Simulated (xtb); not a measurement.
CH7BBrP: geometry relaxation (part 3 of 3)

CH7BBrP; GFN1-xTB, GBSA solvent ch2cl2 (xtb 6.7.1). The starting geometry was optimised with GFN1-xTB.

Geometry of the input (Å):
```
C  -0.4612  0.6027  -1.3930
B  -0.7060  -0.2971  -0.1004
P  0.9284  -0.5087  1.0156
Br -1.5902  0.7172  1.4800
H  0.1480  0.0768  -2.1303
H  0.0316  1.5483  -1.1631
H  -1.4176  0.8356  -1.8633
H  -1.1901  -1.3790  -0.2576
H  2.1454  -1.1318  0.7154
H  1.4307  0.6729  1.4913
H  0.6811  -1.1369  2.2054
```

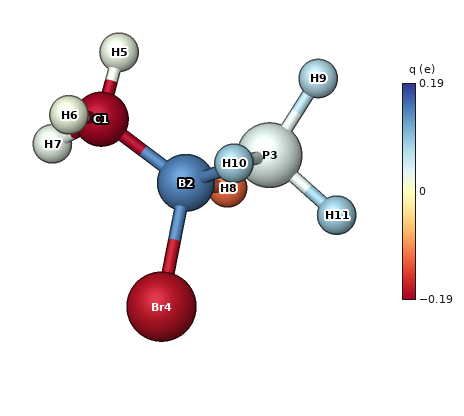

*Mulliken charges, as the colour of each atom (ball-and-stick view, seen at a tilt; atoms are numbered from 1 in the order of the input).*

By element: C −0.18, B +0.14, P +0.03, Br −0.17 and H −0.11 to +0.08 e.

**Key numbers**

```tsv
quantity	value
outcome	converged
electrons treated	26
total energy	−13.850420 hartree
dispersion energy	−0.004342 hartree
solvation energy	−0.012996 hartree
basis functions	42
HOMO	−10.74 eV
LUMO	−5.17 eV
dipole moment	5.13 D
peak memory	0.07 GiB
```

Settings noted for this run: method = gfn1-xtb; task = optimise; x = {"surface_grid": "tight"}; geo = {"prev": "A"}; sm = GBSA; solvent = ch2cl2.

Cost: the xtb run behind this (11 atoms in its input) took 0.18 s of wall time on one thread of Intel Xeon at 2.7 GHz. Command: `xtb struc.xyz --opt -I detailed.inp --gfn 1 --gbsa ch2cl2 > xtb.out 2> xtb.err`. The host was shared with other jobs.
